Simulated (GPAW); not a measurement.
# Molecular dynamics, with input and output: CuHO

CuHO, computed with RPBE/plane waves, dispersion D3(BJ), scalar-relativistic datasets (GPAW 26.7.0).

The geometry comes from this level: GFN2-xTB.

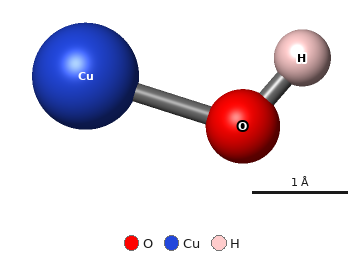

Fig. 1: The input geometry (ball-and-stick view, seen on its broad side). Sticks mark near contacts.

Key numbers:

```tsv
quantity	value
outcome	finished
mean temperature over the second half	126 K
trajectory	21 frames kept, 10 fs
hardware	1 thread of Arm Neoverse V2, 24 GiB of memory available, shared host
wall time	35 s
peak memory	0.21 GiB
```

Remarks:

Settings noted for this run: nbands set to -1. So short a trajectory is not equilibrated.

The input (mol.py):
```python
import numpy as np
from ase import Atoms, units
from ase.calculators.mixing import SumCalculator
from ase.md.velocitydistribution import MaxwellBoltzmannDistribution, Stationary, ZeroRotation
from ase.md.verlet import VelocityVerlet
from ase.units import Bohr
from dftd3.ase import DFTD3
from gpaw import GPAW, PW

# Atomic positions
positions_bohr = np.array(
              [[ -0.582130,  -0.731891,  -0.412282],
               [  2.185317,   0.025152,   1.203585],
               [ -1.603187,   0.706739,  -0.791304]])
molecule = Atoms('OCuH', positions=positions_bohr * Bohr)
molecule.center(vacuum=3.0)
molecule.pbc = True

# Calculator
calc = GPAW(mode=PW(450),
            symmetry='off',
            occupations={'name': 'fermi-dirac', 'width': 0.02},
            maxiter=80,
            xc='RPBE',
            nbands=-1,
            txt='mol.txt')
molecule.calc = SumCalculator([DFTD3(method='RPBE', damping='d3bj'), calc])

rng = np.random.default_rng(3)
MaxwellBoltzmannDistribution(molecule, temperature_K=100, rng=rng)
Stationary(molecule)
ZeroRotation(molecule)
dyn = VelocityVerlet(molecule, timestep=0.5 * units.fs, trajectory='md.traj', logfile='-')
dyn.run(20)
```

Launch command:
```bash
python3 -u mol.py | tee mol.out
```

The program's output:
```
DeprecationWarning: Use thermalize_momenta
  warnings.warn('Periodic boundary conditions are ignored '
Time[ps]      Etot[eV]     Epot[eV]     Ekin[eV]    T[K]
0.0000         -10.3150     -10.3854       0.0704   181.4
0.0005         -10.3154     -10.3921       0.0767   197.9
0.0010         -10.3152     -10.3867       0.0715   184.3
0.0015         -10.3148     -10.3704       0.0555   143.2
0.0020         -10.3144     -10.3490       0.0346    89.3
0.0025         -10.3140     -10.3298       0.0158    40.7
0.0030         -10.3138     -10.3186       0.0048    12.5
0.0035         -10.3139     -10.3185       0.0047    12.1
0.0040         -10.3141     -10.3288       0.0147    37.8
0.0045         -10.3145     -10.3453       0.0308    79.3
0.0050         -10.3150     -10.3614       0.0464   119.7
0.0055         -10.3154     -10.3700       0.0547   141.0
0.0060         -10.3153     -10.3666       0.0513   132.2
0.0065         -10.3148     -10.3524       0.0376    97.0
0.0070         -10.3141     -10.3357       0.0217    55.8
0.0075         -10.3136     -10.3278       0.0142    36.6
0.0080         -10.3138     -10.3359       0.0221    57.0
0.0085         -10.3144     -10.3577       0.0433   111.7
0.0090         -10.3151     -10.3832       0.0681   175.6
0.0095         -10.3154     -10.4014       0.0859   221.6
0.0100         -10.3153     -10.4065       0.0911   235.1
```

Trajectory as extended XYZ (Å, eV, eV/Å), 21 frames, from step=0 to step=20:
```
3
Properties=species:S:1:pos:R:3:forces:R:3 step=0 time_fs=0.0 energy=-10.38539 temperature=181.4
O     3.5403    3.0000    3.2006   -0.3431  -1.4762  -0.2954
Cu    5.0048    3.4006    4.0556    0.8663   0.3705   0.5232
H     3.0000    3.7613    3.0000   -0.5111   1.1501  -0.1516
3
Properties=species:S:1:pos:R:3:forces:R:3 step=1 time_fs=0.5 energy=-10.39210 temperature=197.9
O     3.5425    3.0002    3.2018   -0.8633  -0.8735  -0.5092
Cu    5.0045    3.4004    4.0555    0.9076   0.4027   0.5500
H     2.9868    3.7677    2.9935   -0.0326   0.5157   0.0313
3
Properties=species:S:1:pos:R:3:forces:R:3 step=2 time_fs=1.0 energy=-10.38671 temperature=184.3
O     3.5445    3.0004    3.2029   -1.3726  -0.2988  -0.7206
Cu    5.0042    3.4003    4.0553    0.9461   0.4325   0.5749
H     2.9734    3.7753    2.9871    0.4380  -0.0881   0.2140
3
Properties=species:S:1:pos:R:3:forces:R:3 step=3 time_fs=1.5 energy=-10.37039 temperature=143.2
O     3.5463    3.0004    3.2039   -1.8142   0.1796  -0.9066
Cu    5.0039    3.4002    4.0551    0.9810   0.4590   0.5973
H     2.9612    3.7827    2.9812    0.8445  -0.5930   0.3740
3
Properties=species:S:1:pos:R:3:forces:R:3 step=4 time_fs=2.0 energy=-10.34901 temperature=89.3
O     3.5478    3.0005    3.2048   -2.1573   0.5312  -1.0538
Cu    5.0037    3.4001    4.0550    1.0116   0.4813   0.6168
H     2.9509    3.7888    2.9762    1.1562  -0.9676   0.4986
3
Properties=species:S:1:pos:R:3:forces:R:3 step=5 time_fs=2.5 energy=-10.32979 temperature=40.7
O     3.5490    3.0007    3.2056   -2.3895   0.7525  -1.1561
Cu    5.0035    3.4000    4.0549    1.0376   0.4975   0.6330
H     2.9434    3.7924    2.9724    1.3615  -1.2039   0.5821
3
Properties=species:S:1:pos:R:3:forces:R:3 step=6 time_fs=3.0 energy=-10.31865 temperature=12.5
O     3.5498    3.0010    3.2061   -2.5057   0.8385  -1.2112
Cu    5.0034    3.3999    4.0548    1.0579   0.5095   0.6455
H     2.9392    3.7933    2.9700    1.4569  -1.3035   0.6225
3
Properties=species:S:1:pos:R:3:forces:R:3 step=7 time_fs=3.5 energy=-10.31853 temperature=12.1
O     3.5503    3.0014    3.2065   -2.5053   0.7965  -1.2176
Cu    5.0033    3.3998    4.0547    1.0721   0.5170   0.6541
H     2.9385    3.7909    2.9691    1.4423  -1.2697   0.6192
3
Properties=species:S:1:pos:R:3:forces:R:3 step=8 time_fs=4.0 energy=-10.32879 temperature=37.8
O     3.5504    3.0019    3.2067   -2.3873   0.6270  -1.1748
Cu    5.0032    3.3998    4.0547    1.0805   0.5183   0.6587
H     2.9412    3.7856    2.9696    1.3163  -1.1020   0.5713
3
Properties=species:S:1:pos:R:3:forces:R:3 step=9 time_fs=4.5 energy=-10.34531 temperature=79.3
O     3.5501    3.0025    3.2067   -2.1491   0.3278  -1.0812
Cu    5.0032    3.3998    4.0547    1.0824   0.5146   0.6592
H     2.9470    3.7776    2.9715    1.0771  -0.7987   0.4778
3
Properties=species:S:1:pos:R:3:forces:R:3 step=10 time_fs=5.0 energy=-10.36143 temperature=119.7
O     3.5495    3.0032    3.2065   -1.7944  -0.0974  -0.9387
Cu    5.0032    3.3998    4.0547    1.0783   0.5057   0.6556
H     2.9555    3.7677    2.9746    0.7273  -0.3612   0.3397
3
Properties=species:S:1:pos:R:3:forces:R:3 step=11 time_fs=5.5 energy=-10.37003 temperature=141.0
O     3.5486    3.0039    3.2062   -1.3388  -0.6398  -0.7539
Cu    5.0033    3.3998    4.0547    1.0685   0.4924   0.6484
H     2.9657    3.7569    2.9785    0.2825   0.1946   0.1633
3
Properties=species:S:1:pos:R:3:forces:R:3 step=12 time_fs=6.0 energy=-10.36659 temperature=132.2
O     3.5475    3.0044    3.2058   -0.8224  -1.2533  -0.5430
Cu    5.0034    3.3998    4.0548    1.0535   0.4759   0.6378
H     2.9765    3.7466    2.9828   -0.2183   0.8245  -0.0356
3
Properties=species:S:1:pos:R:3:forces:R:3 step=13 time_fs=6.5 energy=-10.35245 temperature=97.0
O     3.5464    3.0048    3.2053   -0.3140  -1.8562  -0.3345
Cu    5.0035    3.3999    4.0549    1.0343   0.4573   0.6247
H     2.9869    3.7383    2.9869   -0.7061   1.4455  -0.2294
3
Properties=species:S:1:pos:R:3:forces:R:3 step=14 time_fs=7.0 energy=-10.33575 temperature=55.8
O     3.5451    3.0049    3.2048    0.0896  -2.3324  -0.1662
Cu    5.0037    3.4000    4.0550    1.0116   0.4385   0.6097
H     2.9955    3.7335    2.9906   -1.0878   1.9403  -0.3811
3
Properties=species:S:1:pos:R:3:forces:R:3 step=15 time_fs=7.5 energy=-10.32781 temperature=36.6
O     3.5439    3.0047    3.2042    0.2998  -2.5630  -0.0744
Cu    5.0039    3.4001    4.0551    0.9867   0.4205   0.5936
H     3.0015    3.7332    2.9933   -1.2734   2.1892  -0.4552
3
Properties=species:S:1:pos:R:3:forces:R:3 step=16 time_fs=8.0 energy=-10.33588 temperature=57.0
O     3.5427    3.0040    3.2037    0.2682  -2.4775  -0.0770
Cu    5.0042    3.4002    4.0553    0.9593   0.4041   0.5763
H     3.0045    3.7383    2.9949   -1.2155   2.1209  -0.4336
3
Properties=species:S:1:pos:R:3:forces:R:3 step=17 time_fs=8.5 energy=-10.35772 temperature=111.7
O     3.5415    3.0030    3.2031    0.0181  -2.0936  -0.1645
Cu    5.0045    3.4003    4.0554    0.9287   0.3903   0.5576
H     3.0046    3.7483    2.9955   -0.9358   1.7474  -0.3255
3
Properties=species:S:1:pos:R:3:forces:R:3 step=18 time_fs=9.0 energy=-10.38322 temperature=175.6
O     3.5404    3.0017    3.2025   -0.3712  -1.4975  -0.3054
Cu    5.0048    3.4004    4.0556    0.8944   0.3793   0.5372
H     3.0025    3.7626    2.9954   -0.5116   1.1613  -0.1618
3
Properties=species:S:1:pos:R:3:forces:R:3 step=19 time_fs=9.5 energy=-10.40138 temperature=221.6
O     3.5392    3.0001    3.2018   -0.8053  -0.8088  -0.4620
Cu    5.0052    3.4006    4.0559    0.8567   0.3674   0.5149
H     2.9991    3.7797    2.9948   -0.0394   0.4859   0.0193
3
Properties=species:S:1:pos:R:3:forces:R:3 step=20 time_fs=10.0 energy=-10.40648 temperature=235.1
O     3.5379    2.9984    3.2011   -1.2023  -0.1440  -0.6017
Cu    5.0056    3.4008    4.0561    0.8151   0.3542   0.4902
H     2.9956    3.7979    2.9943    0.4003  -0.1698   0.1862
```

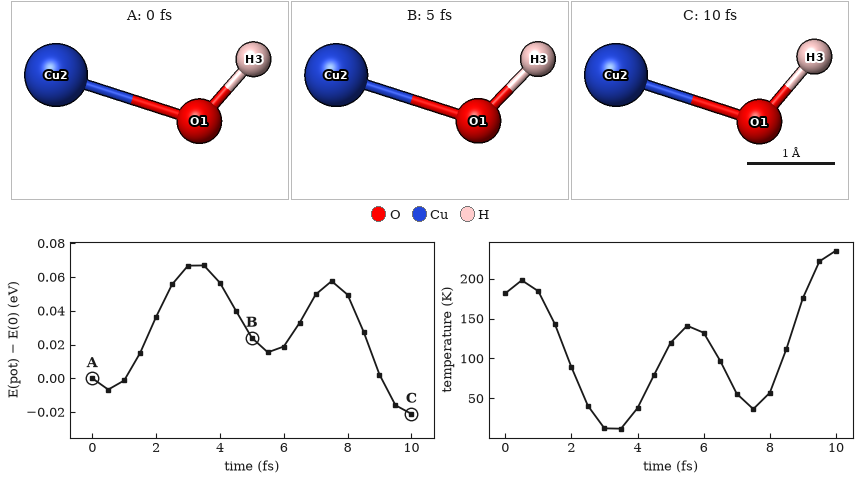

Fig. 2: Frames of the molecular dynamics (ball-and-stick, seen on its broad side) above the curves, on which the letters mark them. The trajectory kept here has 21 frames over 10 fs. The temperature starts at 181 K, ranges from 12 to 235 K and averages 126 K over the second half. The potential energy ends 0.021 eV below its first value. After an unweighted best fit of the last frame on the first, the root-mean-square displacement is 0.01 Å.
